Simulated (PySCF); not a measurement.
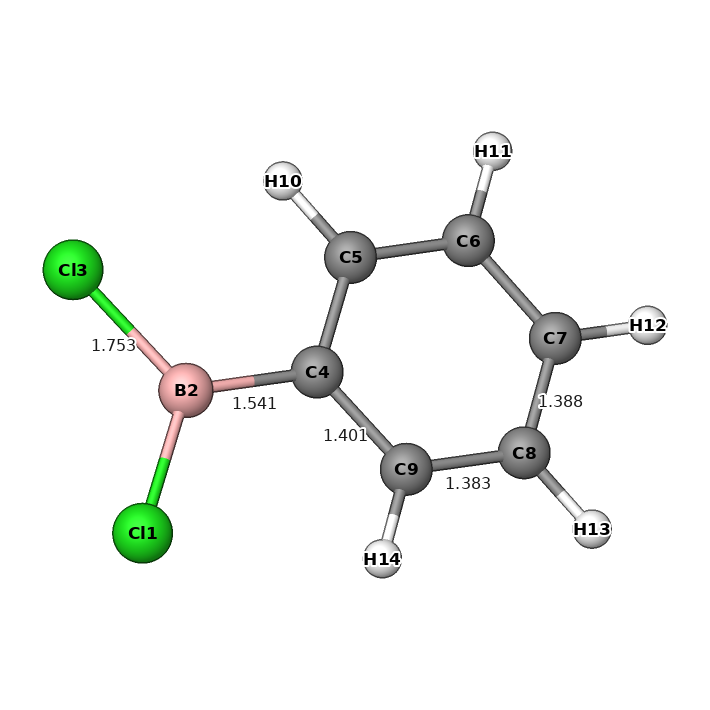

Bond lengths are marked in Å; every bond is drawn as one stick. Computed geometry: PBE0-D3(BJ)/def2-TZVP optimisation. No frequency run is at hand to confirm it as a minimum.

**Which of the marked bonds are single, double, triple or aromatic?**

B2–Cl3 single; B2–C4 single; C4–C9 aromatic; C7–C8 aromatic; C8–C9 aromatic.

**Write the SMILES.**

ClB(Cl)c1ccccc1

The PBE0-D3(BJ)/def2-TZVP geometry optimisation behind this (14 atoms in its input) took 17 min of wall time on 2 threads of Intel Xeon at 2.5 GHz, with a peak memory of 2.1 GiB. The host was shared, so the time is rough.
